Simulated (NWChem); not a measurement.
# Run report: CH₇NSi₂, single-point calculation

- system: CH₇NSi₂
- method: PBE/jun-cc-pV(D+d)Z, RKS, dispersion D3(BJ) (NWChem 7.3.0)

The run did not end well.

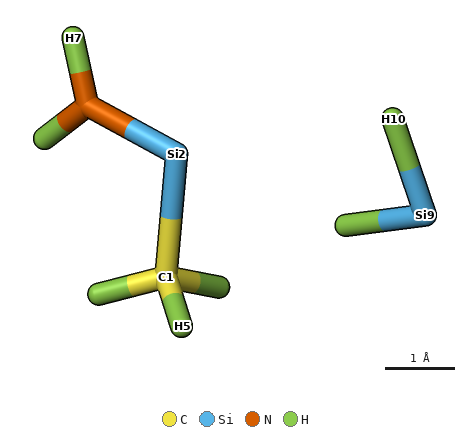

Fig. 1: The input geometry (stick view, seen at a tilt; atoms are numbered from 1 in the order of the input).

What the run reported

```tsv
quantity	value
outcome	stopped at the time limit
hardware	1 thread of Intel Xeon (Sapphire Rapids), 16 GiB of memory available, shared host
wall time	7.6 min
peak memory	0.13 GiB
```

What went wrong

The run was cut off by its time limit, so the output is incomplete.

The input
```
start geom
title "CH7NSi2 PBE"
memory stack 880 mb heap 220 mb global 1100 mb
charge 0
geometry units angstroms noautosym nocenter noautoz
  C    -0.671510    0.831810   -0.545120
  Si    0.952290    0.660910    0.434680
  N     0.920690   -1.027290    0.697680
  H    -1.037910   -0.094690   -0.997320
  H    -0.574010    1.590510   -1.327120
  H    -1.442910    1.202110    0.142880
  H     1.639690   -1.494790    1.227070
  H     0.213690   -1.668590    0.367280
  Si    0.842900    4.524350    1.057980
  H     2.102270    3.836350    1.575150
  H     0.148560    3.179530    0.867520
end
basis "ao basis" spherical bse
  * library "jun-cc-pV(D+d)Z"
end
dft
  xc xpbe96 cpbe96
  disp vdw 4
  grid fine
  convergence energy 1e-08
  maxiter 100
  mulliken
  print low
end
task dft energy
```

Command:
```bash
nwchem geom.nw > geom.out
```

What the program printed
```
Northwest Computational Chemistry Package (NWChem) 7.3.0
             --------------------------------------------------------

           Job information
           ---------------

    nwchem branch   = 7.3.0
    use scalapack   = T
    input           = geom.nw
    prefix          = geom.
    data base       = ./geom.db
    status          = startup
    nproc           =        1

           Memory information
           ------------------

    heap     =     28835836 doubles =      220.0 Mbytes
    stack    =    115343361 doubles =      880.0 Mbytes
    global   =    144179200 doubles =     1100.0 Mbytes (distinct from heap & stack)
    total    =    288358397 doubles =     2200.0 Mbytes
    verify   = yes
    hardfail = no

           Directory information
           ---------------------

  0 permanent = .
  0 scratch   = .

                                NWChem Input Module
                                -------------------

                                    CH7NSi2 PBE
                                    -----------

 Scaling coordinates for geometry "geometry" by  1.889725989
 (inverse scale =  0.529177249)

                             Geometry "geometry" -> ""
                             -------------------------

 Output coordinates in angstroms (scale by  1.889725989 to convert to a.u.)

  No.       Tag          Charge          X              Y              Z
 ---- ---------------- ---------- -------------- -------------- --------------
    1 C                    6.0000    -0.67151000     0.83181000    -0.54512000
    2 Si                  14.0000     0.95229000     0.66091000     0.43468000
    3 N                    7.0000     0.92069000    -1.02729000     0.69768000
    4 H                    1.0000    -1.03791000    -0.09469000    -0.99732000
    5 H                    1.0000    -0.57401000     1.59051000    -1.32712000
    6 H                    1.0000    -1.44291000     1.20211000     0.14288000
    7 H                    1.0000     1.63969000    -1.49479000     1.22707000
    8 H                    1.0000     0.21369000    -1.66859000     0.36728000
    9 Si                  14.0000     0.84290000     4.52435000     1.05798000
   10 H                    1.0000     2.10227000     3.83635000     1.57515000
   11 H                    1.0000     0.14856000     3.17953000     0.86752000

      Atomic Mass
      -----------

      C                 12.000000
      Si                27.976930
      N                 14.003070
      H                  1.007825

 Effective nuclear repulsion energy (a.u.)     173.3654778628

            Nuclear Dipole moment (a.u.)
            ----------------------------
        X                 Y               Z
 ---------------- ---------------- ----------------
    54.0420247735   145.4028874927    46.0445721090

            XYZ format geometry
            -------------------
    11
 geometry
 C                    -0.67151000     0.83181000    -0.54512000
 Si                    0.95229000     0.66091000     0.43468000
 N                     0.92069000    -1.02729000     0.69768000
 H                    -1.03791000    -0.09469000    -0.99732000
 H                    -0.57401000     1.59051000    -1.32712000
 H                    -1.44291000     1.20211000     0.14288000
 H                     1.63969000    -1.49479000     1.22707000
 H                     0.21369000    -1.66859000     0.36728000
 Si                    0.84290000     4.52435000     1.05798000
 H                     2.10227000     3.83635000     1.57515000
 H                     0.14856000     3.17953000     0.86752000

 ==============================================================================
                                internuclear distances
 ------------------------------------------------------------------------------
       center one      |      center two      | atomic units |  angstroms
 ------------------------------------------------------------------------------
    2 Si               |   1 C                |     3.59840  |     1.90419
    3 N                |   2 Si               |     3.22927  |     1.70886
    4 H                |   1 C                |     2.06762  |     1.09414
    5 H                |   1 C                |     2.06720  |     1.09392
    6 H                |   1 C                |     2.07485  |     1.09796
    7 H                |   3 N                |     1.90457  |     1.00785
    8 H                |   3 N                |     1.90879  |     1.01009
   10 H                |   9 Si               |     2.88257  |     1.52539
   11 H                |   9 Si               |     2.88264  |     1.52543
 ------------------------------------------------------------------------------
                         number of included internuclear distances:          9
 ==============================================================================

 ==============================================================================
                                 internuclear angles
 ------------------------------------------------------------------------------
        center 1       |       center 2       |       center 3       |  degrees
 ------------------------------------------------------------------------------
    2 Si               |   1 C                |   4 H                |   114.98
    2 Si               |   1 C                |   5 H                |   110.74
    2 Si               |   1 C                |   6 H                |   107.88
    4 H                |   1 C                |   5 H                |   108.77
    4 H                |   1 C                |   6 H                |   108.02
    5 H                |   1 C                |   6 H                |   106.06
    1 C                |   2 Si               |   3 N                |    98.75
    2 Si               |   3 N                |   7 H                |   121.73
    2 Si               |   3 N                |   8 H                |   126.14
    7 H                |   3 N                |   8 H                |   112.13
   10 H                |   9 Si               |  11 H                |    91.17
 ------------------------------------------------------------------------------
                            number of included internuclear angles:         11
 ==============================================================================

 Summary of "ao basis" -> "" (spherical)
 ------------------------------------------------------------------------------
       Tag                 Description            Shells   Functions and Types
 ---------------- ------------------------------  ------  ---------------------
 *                      jun-cc-pV(D+d)Z               on all atoms

  pbe96 is a nonlocal functional; adding pw91lda local functional.

                                 NWChem DFT Module
                                 -----------------

                                    CH7NSi2 PBE

                      Basis "ao basis" -> "ao basis" (spherical)
                      -----
  [basis functions not shown]

 Summary of "ao basis" -> "ao basis" (spherical)
 ------------------------------------------------------------------------------
       Tag                 Description            Shells   Functions and Types
 ---------------- ------------------------------  ------  ---------------------
 C                      jun-cc-pV(D+d)Z              8       18   4s3p1d
 Si                     jun-cc-pV(D+d)Z             11       27   5s4p2d
 N                      jun-cc-pV(D+d)Z              8       18   4s3p1d
 H                      jun-cc-pV(D+d)Z              3        5   2s1p

  Caching 1-el integrals
   Time after variat. SCF:      2.1

     ---------------------------------------------
      Total Density - Mulliken Population Analysis
     ---------------------------------------------

    Atom       Charge   Shell Charges
 -----------   ------   -------------------------------------------------------
    1 C    6     6.75   2.00  0.74  0.54  0.05  2.14  1.22  0.04  0.02
    2 Si  14    13.57   2.00  2.02  0.92  0.85  0.12  6.00  0.94  0.55 -0.02  0.01  0.20
    3 N    7     7.83   2.00  0.81  0.68  0.04  2.57  1.60  0.12  0.01
    4 H    1     0.84   0.66  0.15  0.03
    5 H    1     0.82   0.66  0.13  0.03
    6 H    1     0.82   0.65  0.13  0.03
    7 H    1     0.70   0.61  0.04  0.05
    8 H    1     0.73   0.61  0.07  0.05
    9 Si  14    13.64   2.00  2.01  0.95  0.85  0.02  6.00  0.92  0.79  0.03  0.00  0.07
   10 H    1     1.15   0.72  0.42  0.01
   11 H    1     1.15   0.71  0.43  0.01
   Time prior to 1st pass:      2.1

           Memory utilization after 1st SCF pass:
           Heap Space remaining (MW):        0.00                1292
          Stack Space remaining (MW):      115.34           115342404

   convergence    iter        energy       DeltaE   RMS-Dens  Diis-err    time
 ---------------- ----- ----------------- --------- --------- ---------  ------
 d= 0,ls=0.0,diis     1   -675.4881209655 -8.49D+02  1.74D-02  4.99D-01     8.8
 d= 0,ls=0.5,diis     2   -674.8043555716  6.84D-01  3.59D-03  2.62D+00    15.1
 d= 0,ls=0.5,diis     3   -675.1452866003 -3.41D-01  3.29D-03  1.11D+00    21.2
 d= 0,ls=0.5,diis     4   -675.3527085990 -2.07D-01  2.02D-03  4.57D-01    27.3
 d= 0,ls=0.5,diis     5   -675.4117642192 -5.91D-02  1.31D-03  2.68D-01    33.4
  Resetting Diis
 d= 0,ls=0.5,diis     6   -675.4481594366 -3.64D-02  1.13D-03  1.77D-01    39.5
 d= 0,ls=0.5,diis     7   -675.4757152840 -2.76D-02  3.19D-03  1.14D-01    46.1
 d= 0,ls=0.5,diis     8   -675.5166063735 -4.09D-02  1.57D-03  3.41D-02    52.6
 d= 0,ls=0.5,diis     9   -675.5273744130 -1.08D-02  1.20D-03  1.25D-02    59.1
 d= 0,ls=0.5,diis    10   -675.5329872699 -5.61D-03  9.38D-04  6.00D-03    65.6
 d= 0,ls=0.5,diis    11   -675.5361145411 -3.13D-03  7.44D-04  3.01D-03    72.1
 d= 0,ls=0.5,diis    12   -675.5379600213 -1.85D-03  5.83D-04  2.54D-03    78.6
 d= 0,ls=0.5,diis    13   -675.5393088384 -1.35D-03  4.57D-04  2.29D-03    85.1
 d= 0,ls=0.5,diis    14   -675.5403898431 -1.08D-03  3.87D-04  1.98D-03    91.6
 d= 0,ls=0.5,diis    15   -675.5412170190 -8.27D-04  3.29D-04  1.77D-03    98.0
 d= 0,ls=0.5,diis    16   -675.5418848635 -6.68D-04  2.88D-04  1.56D-03   104.5
 d= 0,ls=0.5,diis    17   -675.5423731971 -4.88D-04  2.45D-04  1.53D-03   111.0
 d= 0,ls=0.5,diis    18   -675.5428045339 -4.31D-04  2.13D-04  1.35D-03   117.5
 d= 0,ls=0.5,diis    19   -675.5431842243 -3.80D-04  1.92D-04  1.12D-03   124.0
 d= 0,ls=0.5,diis    20   -675.5434382626 -2.54D-04  1.67D-04  1.12D-03   130.5
 d= 0,ls=0.5,diis    21   -675.5436534625 -2.15D-04  1.46D-04  1.07D-03   137.0
 d= 0,ls=0.5,diis    22   -675.5438491806 -1.96D-04  1.31D-04  9.60D-04   143.5
 d= 0,ls=0.5,diis    23   -675.5440249633 -1.76D-04  1.19D-04  8.43D-04   150.1
 d= 0,ls=0.5,diis    24   -675.5441782983 -1.53D-04  1.08D-04  7.19D-04   157.1
 d= 0,ls=0.5,diis    25   -675.5443075901 -1.29D-04  9.87D-05  6.30D-04   164.5
 d= 0,ls=0.5,diis    26   -675.5444148631 -1.07D-04  9.05D-05  5.68D-04   171.8
 d= 0,ls=0.5,diis    27   -675.5445079445 -9.31D-05  8.34D-05  4.98D-04   178.9
 d= 0,ls=0.5,diis    28   -675.5445889819 -8.10D-05  7.63D-05  4.37D-04   185.9
 d= 0,ls=0.5,diis    29   -675.5446581199 -6.91D-05  7.07D-05  3.85D-04   192.8
 d= 0,ls=0.5,diis    30   -675.5447135625 -5.54D-05  6.52D-05  3.52D-04   199.5
 d= 0,ls=0.5,diis    31   -675.5447578517 -4.43D-05  5.99D-05  3.35D-04   206.1
 d= 0,ls=0.5,diis    32   -675.5448044652 -4.66D-05  5.50D-05  2.85D-04   212.7
 d= 0,ls=0.5,diis    33   -675.5448436339 -3.92D-05  5.29D-05  2.55D-04   219.3
 d= 0,ls=0.5,diis    34   -675.5448822267 -3.86D-05  4.96D-05  2.15D-04   225.9
 d= 0,ls=0.5,diis    35   -675.5449150553 -3.28D-05  4.63D-05  1.82D-04   232.4
 d= 0,ls=0.5,diis    36   -675.5449419578 -2.69D-05  4.26D-05  1.62D-04   239.0
 d= 0,ls=0.5,diis    37   -675.5449651625 -2.32D-05  4.00D-05  1.43D-04   245.5
 d= 0,ls=0.5,diis    38   -675.5449862141 -2.11D-05  3.75D-05  1.23D-04   252.0
 d= 0,ls=0.5,diis    39   -675.5450048608 -1.86D-05  3.51D-05  1.06D-04   258.6
 d= 0,ls=0.5,diis    40   -675.5450208426 -1.60D-05  3.29D-05  9.24D-05   265.1
 d= 0,ls=0.5,diis    41   -675.5450346683 -1.38D-05  3.06D-05  8.12D-05   271.5
 d= 0,ls=0.5,diis    42   -675.5450465173 -1.18D-05  2.87D-05  7.20D-05   278.0
 d= 0,ls=0.5,diis    43   -675.5450570627 -1.05D-05  2.70D-05  6.30D-05   284.4
 d= 0,ls=0.5,diis    44   -675.5450663890 -9.33D-06  2.53D-05  5.47D-05   290.8
 d= 0,ls=0.5,diis    45   -675.5450747388 -8.35D-06  2.37D-05  4.70D-05   297.3
 d= 0,ls=0.5,diis    46   -675.5450819808 -7.24D-06  2.23D-05  4.04D-05   303.8
 d= 0,ls=0.5,diis    47   -675.5450882310 -6.25D-06  2.08D-05  3.53D-05   310.4
 d= 0,ls=0.5,diis    48   -675.5450936845 -5.45D-06  1.95D-05  3.08D-05   317.0
 d= 0,ls=0.5,diis    49   -675.5450984477 -4.76D-06  1.83D-05  2.70D-05   323.5
 d= 0,ls=0.5,diis    50   -675.5451026162 -4.17D-06  1.71D-05  2.36D-05   329.9
 d= 0,ls=0.5,diis    51   -675.5451062452 -3.63D-06  1.60D-05  2.07D-05   336.4
 d= 0,ls=0.5,diis    52   -675.5451094153 -3.17D-06  1.50D-05  1.81D-05   342.9
 d= 0,ls=0.5,diis    53   -675.5451122270 -2.81D-06  1.40D-05  1.57D-05   349.3
 d= 0,ls=0.5,diis    54   -675.5451146498 -2.42D-06  1.31D-05  1.38D-05   355.7
 d= 0,ls=0.5,diis    55   -675.5451167348 -2.08D-06  1.22D-05  1.23D-05   362.1
 d= 0,ls=0.5,diis    56   -675.5451185536 -1.82D-06  1.15D-05  1.09D-05   368.6
 d= 0,ls=0.5,diis    57   -675.5451201615 -1.61D-06  1.07D-05  9.64D-06   375.1
 d= 0,ls=0.5,diis    58   -675.5451215805 -1.42D-06  1.00D-05  8.50D-06   381.5
 d= 0,ls=0.5,diis    59   -675.5451228334 -1.25D-06  9.39D-06  7.49D-06   388.0
 d= 0,ls=0.5,diis    60   -675.5451239349 -1.10D-06  8.81D-06  6.60D-06   394.5
 d= 0,ls=0.5,diis    61   -675.5451249063 -9.71D-07  8.27D-06  5.79D-06   400.9
 d= 0,ls=0.5,diis    62   -675.5451257606 -8.54D-07  7.77D-06  5.08D-06   407.4
 d= 0,ls=0.5,diis    63   -675.5451265173 -7.57D-07  7.28D-06  4.43D-06   413.8
 d= 0,ls=0.5,diis    64   -675.5451271798 -6.63D-07  6.82D-06  3.87D-06   420.4
 d= 0,ls=0.5,diis    65   -675.5451277605 -5.81D-07  6.40D-06  3.38D-06   427.4
 d= 0,ls=0.5,diis    66   -675.5451282707 -5.10D-07  5.99D-06  2.96D-06   434.3
 d= 0,ls=0.5,diis    67   -675.5451287128 -4.42D-07  5.63D-06  2.61D-06   441.1
 d= 0,ls=0.5,diis    68   -675.5451291081 -3.95D-07  5.28D-06  2.28D-06   448.0
```
